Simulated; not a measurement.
# BaMn₂Bi₂: what the fields show

Input

```
crystal:
  lattice:
    - [-2.2451, 2.2451, 7.3435]
    - [2.2451, -2.2451, 7.3435]
    - [2.2451, 2.2451, -7.3435]
  atoms:
    - { symbol: Ba, position: [0.0, 0.0, 0.0] }
    - { symbol: Mn, position: [0.75, 0.25, 0.5], spin: 4.0 }
    - { symbol: Mn, position: [0.25, 0.75, 0.5], spin: -4.0 }
    - { symbol: Bi, position: [0.3692, 0.3692, 0.0] }
    - { symbol: Bi, position: [0.6308, 0.6308, 0.0] }
magnetization:
  spin_polarized: true
scf:
  occupations: { method: fermi_dirac, width: 0.05 }
output:
  forces: true
  stress: true
  populations: true
  eigenstates:
    nscf_kmesh: { grid: [8, 8, 8] }
    top_band: c45
    exchange_couplings: { magnetic: [{ species: Mn }] }
  write_density: true
  write_potential: true
  elf: true
  volumetric_format: npy
hamiltonian:
  xc: pbesol
kpoints:
  mp_grid: { grid: [8, 8, 8] }
```

Launched as:

```sh
dft run input.yaml --threads 4 --pin off --max-ram 10240MiB --backend cpu --events-out ev --progress --plain --runs-dir out
```

Below, planes, directions and counts refer to the cell of the magnetic structure (a = 4.49 Å, b = 4.49 Å, c = 14.69 Å, α = 90.00°, β = 90.00°, γ = 90.00°).

Space group I4/mmm; not relaxed (largest force 0.5 eV/Å); computed pressure about −3 GPa in this cell; spin-polarised.

Method: DFT PBEsol, scalar-relativistic, plane waves, PAW.

In a PAW calculation such maps are meaningful between the atoms, not at the nuclei.

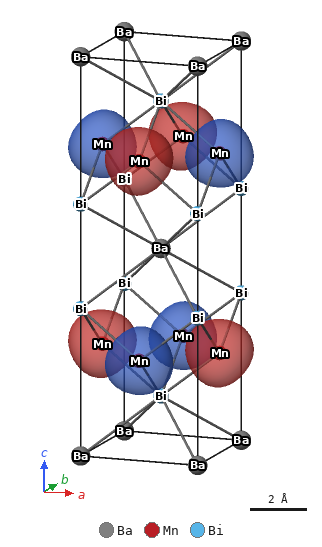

Figure 1. Isosurfaces of the spin density at +0.06 (red) and −0.06 e/Å³ (blue), seen at an oblique angle. Sticks mark near contacts.

### Which atoms carry the moments, and with what signs?

The spin density sits on Mn: +3.9 μB (×2) and −3.9 μB (×2) in one cell of 10 atoms: antiferromagnetic in this solution, which needn't be the ground state, with every nearest magnetic neighbour opposed. The cell of the calculation (5 atoms) carries 0.0 μB of net spin moment.

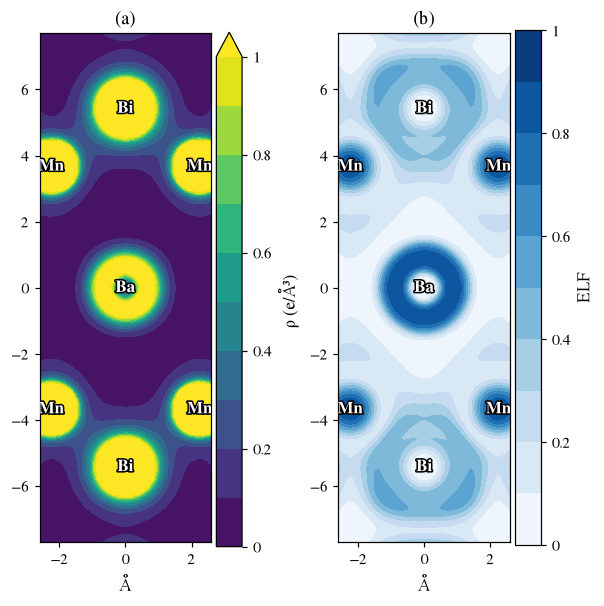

Figure 2. (a) valence charge density (pseudo); (b) ELF on the (100) plane of the cell of the magnetic structure.

### What does the map show?

The plane passes through Ba, Mn and Bi nuclei.
Mn–Bi (2.85 Å): ρ is about 0.29 e/Å³ halfway; the ELF is about 0.45 at the midpoint.
Between the atoms the lowest density in this plane is 0.02 e/Å³.
The features right at Ba and Mn lie inside the PAW spheres, where the map follows smoothed inner orbitals and isn't to be read closely.

Run time: the PBEsol single point behind this (5 atoms in its input) needed 10 min of wall time on 4 threads of AMD EPYC 7R13 (Zen 3), with a peak memory of 3 GiB. The host was shared with other jobs. The program was a development build.
